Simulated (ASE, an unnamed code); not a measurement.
# TiO2(101) slab with HCOO (112 atoms): atom by atom

Anatase TiO2 (cell 3.785, 3.785, 9.514, 90, 90, 90), (101) slab of 3 repeat layers, 3 x 1 surface cells, 12 Å of vacuum; atoms within 3.17 Å of the bottom held; 1 HCOO on bridge sites; displaced by a Gaussian of 0.03 Å.

Geometry: the geometry as built. Computed with the unnamed code: Kohn-Sham DFT, PBEsol+D3(BJ), PAW (set soft_2), plane waves; cutoff 420 eV, Γ point, gaussian smearing of 0.05 eV.

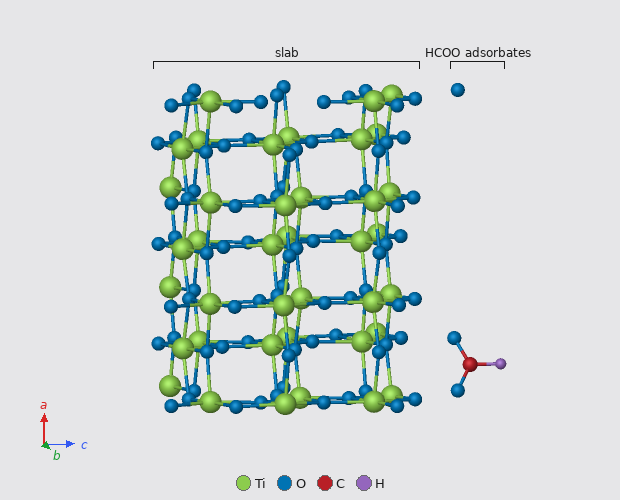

The structure (titanium green, oxygen blue, carbon red, hydrogen purple). Bonds to atoms that aren't drawn are left out. Some periodic images of atoms are drawn too.

Cell vectors (Å):

```
11.355 0.000 0.000
0.000 10.239 0.000
0.000 0.000 25.026
```

Positions (Å):

```
1 Ti 0.048 0.809 6.735
2 Ti 1.880 5.889 6.758
3 Ti 1.895 2.998 7.629
4 Ti 0.029 8.127 7.589
5 O 0.003 2.632 7.479
6 O 1.906 7.778 7.494
7 O 1.845 4.837 8.336
8 O 11.345 9.943 8.393
9 O 11.348 6.368 6.930
10 O 1.892 1.153 6.863
11 O 1.925 4.108 5.996
12 O 11.336 9.241 6.006
13 Ti 0.057 9.586 10.283
14 Ti 1.874 4.549 10.257
15 Ti 1.910 1.653 11.097
16 Ti 0.052 6.733 11.105
17 O 11.348 1.251 10.991
18 O 1.838 6.367 10.942
19 O 1.907 3.489 11.865
20 O 0.014 8.559 11.834
21 O 11.342 4.937 10.402
22 O 1.918 10.034 10.373
23 O 1.840 2.735 9.508
24 O 11.329 7.852 9.522
25 Ti 0.010 8.291 13.759
26 Ti 1.866 3.196 13.779
27 Ti 1.929 0.235 14.589
28 Ti 11.330 5.351 14.703
29 O 11.338 10.064 14.472
30 O 1.892 4.976 14.517
31 O 1.912 2.121 15.347
32 O 0.005 7.256 15.409
33 O 0.013 3.562 13.882
34 O 1.910 8.656 13.907
35 O 1.944 1.244 12.969
36 O 0.004 6.461 12.975
37 Ti 3.782 0.801 6.743
38 Ti 5.636 5.931 6.744
39 Ti 5.693 3.030 7.595
40 Ti 3.742 8.147 7.577
41 O 3.806 2.634 7.471
42 O 5.624 7.761 7.480
43 O 5.623 4.900 8.376
44 O 3.775 10.011 8.331
45 O 3.777 6.334 6.947
46 O 5.696 1.221 6.886
47 O 5.690 4.095 5.999
48 O 3.733 9.226 5.994
49 Ti 3.787 9.729 10.207
50 Ti 5.658 4.510 10.268
51 Ti 5.731 1.651 11.087
52 Ti 3.812 6.776 11.152
53 O 3.815 1.243 10.953
54 O 5.665 6.413 10.993
55 O 5.707 3.460 11.903
56 O 3.783 8.608 11.861
57 O 3.775 4.939 10.413
58 O 5.685 10.004 10.400
59 O 5.618 2.794 9.502
60 O 3.808 7.824 9.474
61 Ti 3.774 8.278 13.723
62 Ti 5.647 3.121 13.756
63 Ti 5.678 0.314 14.634
64 Ti 3.790 5.360 14.661
65 O 3.806 10.144 14.532
66 O 5.679 4.946 14.514
67 O 5.747 2.051 15.342
68 O 3.793 7.217 15.400
69 O 3.825 3.498 13.896
70 O 5.659 8.625 13.932
71 O 5.704 1.303 12.991
72 O 3.788 6.492 13.035
73 Ti 7.551 0.889 6.747
74 Ti 9.429 5.986 6.723
75 Ti 9.471 3.048 7.612
76 Ti 7.565 8.156 7.600
77 O 7.557 2.634 7.467
78 O 9.448 7.783 7.450
79 O 9.451 4.913 8.397
80 O 7.583 10.012 8.353
81 O 7.573 6.362 6.888
82 O 9.466 1.224 6.920
83 O 9.491 4.085 5.976
84 O 7.627 9.208 6.017
85 Ti 7.562 9.645 10.281
86 Ti 9.441 4.532 10.298
87 Ti 9.464 1.664 11.140
88 Ti 7.613 6.741 11.145
89 O 7.554 1.180 10.981
90 O 9.402 6.433 10.982
91 O 9.460 3.503 11.836
92 O 7.549 8.588 11.888
93 O 7.511 4.868 10.413
94 O 9.500 10.079 10.398
95 O 9.492 2.734 9.550
96 O 7.588 7.858 9.493
97 Ti 7.587 8.263 13.784
98 Ti 9.504 3.120 13.767
99 Ti 9.451 0.273 14.599
100 Ti 7.632 5.333 14.621
101 O 7.545 10.118 14.490
102 O 9.524 4.994 14.533
103 O 9.477 2.106 15.452
104 O 7.624 7.202 15.347
105 O 7.578 3.511 13.895
106 O 9.508 8.572 13.905
107 O 9.524 1.291 13.045
108 O 7.608 6.414 13.070
109 C 0.941 2.823 17.899
110 O 1.889 2.145 17.361
111 O 0.013 3.427 17.376
112 H 0.956 2.778 19.059
```

Predict the forces and charges.

Columns: atom, q, fx, fy, fz (forces in eV/Å, q the Löwdin charge in e).

```
1 1.38 -1.386 -4.269 2.302
2 1.37 0.019 -3.447 1.670
3 1.31 -0.002 1.546 -1.883
4 1.30 -0.528 2.684 -0.817
5 -0.63 0.474 0.098 -0.050
6 -0.63 -0.638 -0.462 -0.304
7 -0.57 0.126 1.190 -0.352
8 -0.60 0.300 1.642 -1.550
9 -0.64 0.287 -1.638 -1.581
10 -0.63 0.317 0.142 -0.870
11 -0.62 -0.115 1.794 1.320
12 -0.62 0.235 1.705 1.157
13 1.32 -1.058 1.113 -0.182
14 1.33 0.228 0.160 0.378
15 1.33 -0.663 -0.330 -0.047
16 1.31 -0.914 0.394 0.118
17 -0.64 0.591 0.576 0.282
18 -0.60 1.301 0.304 0.103
19 -0.63 -0.035 -0.263 -0.302
20 -0.62 0.173 0.384 0.255
21 -0.62 -0.212 -0.586 -0.122
22 -0.62 -0.120 0.329 0.114
23 -0.62 0.268 -0.455 0.503
24 -0.62 0.077 -0.887 -0.005
25 1.30 -0.343 -2.320 1.538
26 1.30 0.728 -1.289 0.594
27 1.39 -0.067 2.529 -2.066
28 1.39 0.648 4.717 -1.402
29 -0.65 0.370 1.428 1.301
30 -0.64 0.262 0.236 0.941
31 -0.52 -0.220 -1.608 -1.545
32 -0.63 0.124 -2.518 -1.860
33 -0.61 -0.248 -0.166 -0.125
34 -0.62 0.011 0.696 0.202
35 -0.59 -0.154 -0.435 1.477
36 -0.61 -0.012 -1.590 1.667
37 1.37 0.250 -3.752 1.548
38 1.38 0.328 -3.090 2.492
39 1.30 -0.477 2.186 -1.670
40 1.29 0.743 1.580 -0.551
41 -0.64 -0.675 -0.156 -0.061
42 -0.64 0.751 -0.303 -0.480
43 -0.58 0.227 1.013 -1.319
44 -0.57 0.089 1.308 -0.597
45 -0.63 -0.505 -1.308 -1.621
46 -0.64 -0.649 -0.713 -1.206
47 -0.63 -0.061 1.710 1.379
48 -0.63 0.166 2.059 0.945
49 1.32 0.395 -1.670 0.422
50 1.31 -0.114 1.281 0.434
51 1.33 -0.415 -0.282 0.244
52 1.33 0.603 0.478 -1.270
53 -0.62 -0.166 0.804 0.085
54 -0.63 -0.159 -0.119 0.102
55 -0.63 -0.073 -0.019 -1.315
56 -0.63 -0.142 0.218 -0.813
57 -0.63 -0.462 -0.275 0.032
58 -0.62 -0.192 0.398 -0.106
59 -0.62 0.255 -1.416 0.793
60 -0.65 -0.252 0.257 1.066
61 1.30 1.132 -1.030 2.142
62 1.29 0.609 -0.734 1.491
63 1.36 0.241 2.250 -1.965
64 1.39 0.684 4.467 -1.488
65 -0.64 -0.605 0.336 0.929
66 -0.66 0.050 0.662 1.128
67 -0.60 -0.265 -1.597 -0.572
68 -0.63 -0.151 -2.592 -1.564
69 -0.64 -1.111 0.435 0.164
70 -0.65 0.214 0.481 0.074
71 -0.58 -0.228 -1.074 0.450
72 -0.58 -0.213 -1.973 0.567
73 1.37 1.067 -5.225 1.917
74 1.38 0.027 -3.679 2.480
75 1.31 0.340 1.620 -1.830
76 1.30 -0.276 2.355 -1.570
77 -0.61 0.320 0.650 0.342
78 -0.61 0.449 -0.443 -0.138
79 -0.61 -0.097 0.743 -1.339
80 -0.60 -0.230 1.297 -0.521
81 -0.64 -0.366 -1.272 -1.342
82 -0.65 0.121 -0.413 -1.189
83 -0.65 -0.156 1.775 1.961
84 -0.65 -0.372 1.822 1.181
85 1.32 0.726 -0.945 -0.594
86 1.32 -0.218 0.726 -0.814
87 1.33 0.819 -1.192 -1.560
88 1.32 -0.798 0.680 -0.622
89 -0.61 0.346 1.534 0.411
90 -0.61 0.687 -0.598 -0.127
91 -0.62 -0.021 -0.490 1.198
92 -0.63 0.123 -0.215 -0.637
93 -0.63 0.733 0.257 0.121
94 -0.63 -0.487 -0.125 0.207
95 -0.62 -0.236 -0.174 0.027
96 -0.64 -0.063 -0.483 1.109
97 1.30 -0.520 -1.263 1.857
98 1.30 -0.756 -1.081 2.336
99 1.38 0.163 2.689 -0.844
100 1.38 -0.997 3.815 -1.665
101 -0.65 0.987 0.289 0.900
102 -0.61 -0.641 -0.144 0.798
103 -0.61 -0.022 -1.951 -2.646
104 -0.61 -0.082 -1.908 -0.774
105 -0.64 0.960 0.410 0.131
106 -0.63 -0.988 1.196 0.146
107 -0.56 -0.274 -0.421 0.390
108 -0.57 -0.047 -1.359 -0.137
109 0.45 0.015 -0.549 -0.772
110 -0.27 -0.029 0.205 1.563
111 -0.39 -0.138 0.721 0.076
112 0.20 0.288 -0.081 -0.776
```

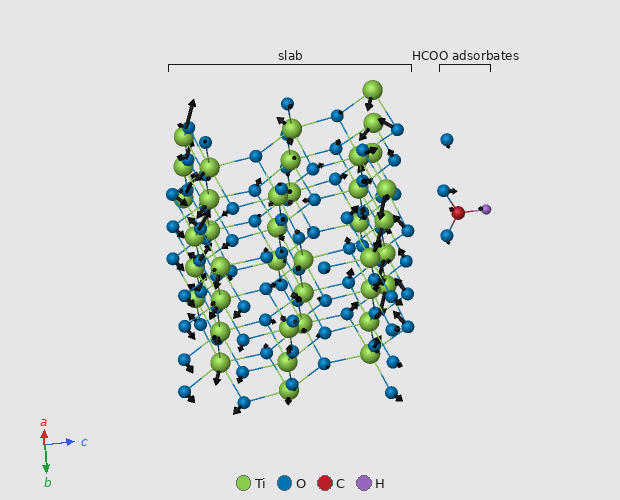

The forces as arrows, the longest 5.67 eV/Å. Bonds to atoms that aren't drawn are left out. Some periodic images of atoms are drawn too.

The main run has no spin polarisation, so moments on Ti can't form in it, and no Hubbard term. The electron count is odd and the run has no spin polarisation, so levels at the top are partly filled by construction. Only the Γ point is sampled, in a cell whose shortest periodic width is 10 Å, which is coarse for a cell with partly filled levels. The Löwdin charges lack the electrons that the projection spills, 0.030 e an atom on average.

The r.m.s. force component is 1.19 eV/Å; the longest force, 5.67 eV/Å, acts on Ti73, a held atom.

Cost of the run (unnamed code, SCF and DOS, PBEsol+D3(BJ), Ti36HCO74, 112 atoms, k-mesh 1×1×1, cutoff 420 eV): 1.7 min of wall time on 4 threads of Intel Xeon Platinum 8559C (Emerald Rapids), shared host.

[Logs are printed without paths, hosts, clocks, repeated set-up lines and the standing remarks that a program may print on its own settings, such as how far it seeks lower states.]

[Hosts, paths, dates, database ids (printed as entryN), source tags and the programs' standing remarks are cut or masked in the printed files.]
